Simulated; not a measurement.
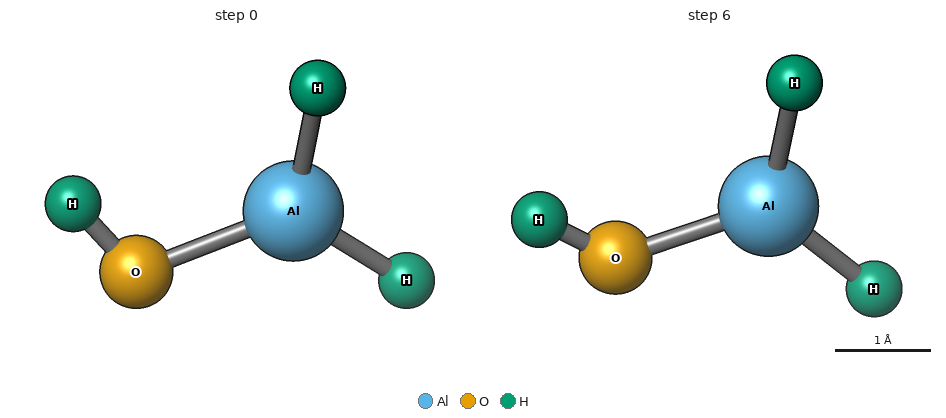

The structure of AlH₃O before (left) and after (right) a relaxation, at one scale.

A ball-and-stick model, seen at a tilt.

The run prepares the start of a later molecular dynamics calculation, from a guessed geometry.

Level of theory: RKS CAM-B3LYP-D4/def2-SVPD. Settings: no spin polarisation; force threshold 0.02 eV/Å; at most 40 steps.

Q: Describe what moved and what it gained.

A: The energy falls by 16.5 kJ/mol in 5 accepted moves (6 points after the start). The largest force component goes from 2.1 to 0.0061 eV/Å. The line search rejected the trial step at point 1 of the run, counted from 0. The largest move after the best rigid fit is that of an H atom, 0.18 Å. By element the largest moves are H 0.18 Å, O 0.17 Å, Al 0.06 Å. Some distances before and after: Al–O 1.780 → 1.714 Å, H–O 1.010 → 0.958 Å, Al–H 1.560 → 1.577 Å. Bond angles that change, for instance: Al–O–H 109.5° → 127.3°, H–Al–H 120.0° → 124.7°, O–Al–H 120.0° → 115.6°.

The CAM-B3LYP-D4/def2-SVPD relaxation behind this (5 atoms in its input) took 12 s (wall time) on one thread of Arm Neoverse V2, with a peak memory of 0.13 GiB. The host was shared with other jobs. The program was a development build.
